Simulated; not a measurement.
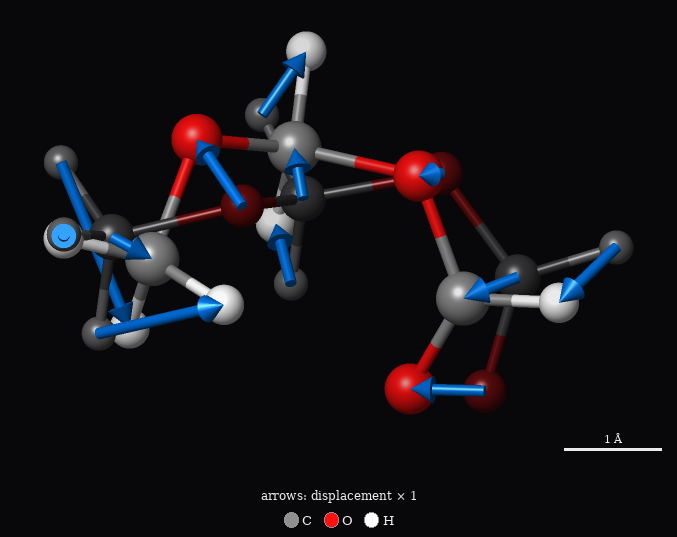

This is a relaxation of C$_{3}$H$_{6}$O$_{3}$ (coarse preliminary run). The starting structure is drawn faded, the final one solid; blue arrows show the displacements, at their true length. The two geometries are superimposed by the best rigid fit.

Style: ball-and-stick. Shown at a tilt.

The start comes from a force field.

Level of theory: RKS PBE-D4/def2-SVP. (force threshold 0.03 eV/Å; at most 200 steps)

Q: Atoms of which element are displaced furthest, and by how much?

A: Hydrogen: up to 1.87 Å, against 1.01 Å for oxygen.

Q: What did the optimiser do to the structure, and how much energy did it gain?

A: Over 36 accepted moves (45 points after the start) the energy falls by 38.8 kJ/mol. Largest force component: 2.6 eV/Å at the start, 0.0074 eV/Å at the end. The line search rejected the trial steps at points 2, 8, 16, 17, 21, 30, 36, 40 and more of the run, counted from 0. The forces were under the threshold at step 10 (counted from 0), but the run went on from there. The largest move after the best rigid fit is that of an H atom, 1.87 Å. Largest moves by element: H 1.87 Å, O 1.01 Å, C 0.62 Å. Some distances before and after: C–H 1.051 → 1.114 Å, C–O 1.248 → 1.210 Å, C–O 1.413 → 1.377 Å, C–H 1.075 → 1.106 Å. Bond angles that change, for instance: O–C–H 112.2° → 107.0°, H–C–H 104.8° → 109.4°, C–O–C 112.3° → 115.2°. Among other motions, groups turn about C–O by about 100°. The run took of the order of 2.6 core-minutes on a shared host.
